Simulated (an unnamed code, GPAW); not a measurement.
## Rh chain with one Zn atom in line: current against bias, fitted and tested on a withheld row

System: Rh chain with one Zn atom in line, 16 Rh and 1 Zn in the cell. Cell as run: a = 9.000, b = 9.000, c = 39.287 Å, angles 90.0, 90.0, 90.0°, 17 atoms.

Method: unnamed-code plane waves; relaxation of the junction with the lead ends held; GPAW LCAO, PAW setups; Landauer transmission from Green's functions with principal layers (ASE), zero bias (GPAW 26.7.0). Settings shared by all rows: DZP basis, PBE, grid spacing 0.2 Å, smearing width 0.1 eV, energies (-2, 2, 0.025) eV, broadening 0.0001 eV, 1×1×2 SCF mesh, 10 k-points along the leads, period 11.5 Å, temperature 300 K. The run had no spin polarisation, so a magnetic state, which chains and small molecules with open shells often have, wasn't tested. The currents use the zero-bias T(E) throughout, which holds only while the bias is small against the distance to the nearest feature. Within about eight thermal energies of the Fermi level ln T(E) bends sharply from one computed energy to the next, or the lead's channel count changes, so the thermal averages, above all the thermopower, rest on an interpolation that may be rough.

Current through one cell, from the zero-bias transmission. not self-consistent under bias; the bias window is split evenly.

Computed values, one withheld:

```
bias (V)  current (μA)
     0.1           8.2
     0.2          16.6
     0.5          43.3
       1          80.9
     1.5             ?
       2         147.4
```

**Question.** Choose a law, fit it, and give the withheld current (bias = 1.5 V).

**Law.** With a transmission fixed at zero bias and a window split evenly, the current is odd in the bias: the first term is the conductance and the next ones follow the change of the transmission across the window. In symbols, I = c1 V + c3 V³ + c5 V⁵, with current in μA.

**Fit.** Least squares on 5 rows gives c1 = 87.198, c3 = -7.1663 and c5 = 0.94788.

```
bias (V)  computed     fit  computed − fit
     0.1       8.2    8.71           -0.51
     0.2      16.6   17.38           -0.78
     0.5      43.3   42.73            0.57
       1      80.9   80.98           -0.08
       2     147.4  147.40            0.00
```

In this fit the linear term is a conductance of 1.13 G₀ (G₀ = 77.48 μS).

**Prediction.** At bias = 1.5 V the law predicts 113.81 μA. The computed value is 113.7 μA, 0.11 below the prediction (0.1 % of it). The row lies between fitted rows, so this is an interpolation. The miss is smaller than the rms residual of the fit, 0.49.

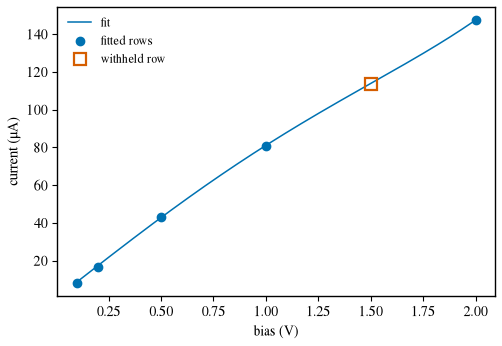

The rows, the fitted law and the withheld row.

Measured cost: 5.1 min on 1 thread of Arm Neoverse V2, shared host (GPAW, transmission, PBE, LCAO, ZnRh16, 17 atoms, k-mesh 1×1×2, basis dzp, transverse mesh 1×1).

[Logs are printed without paths, hosts, clocks, repeated set-up lines and the standing remarks that a program may print on its own settings, such as how far it seeks lower states.]

[Hosts, paths, dates, database ids (printed as entryN), source tags and the programs' standing remarks are cut or masked in the printed files.]
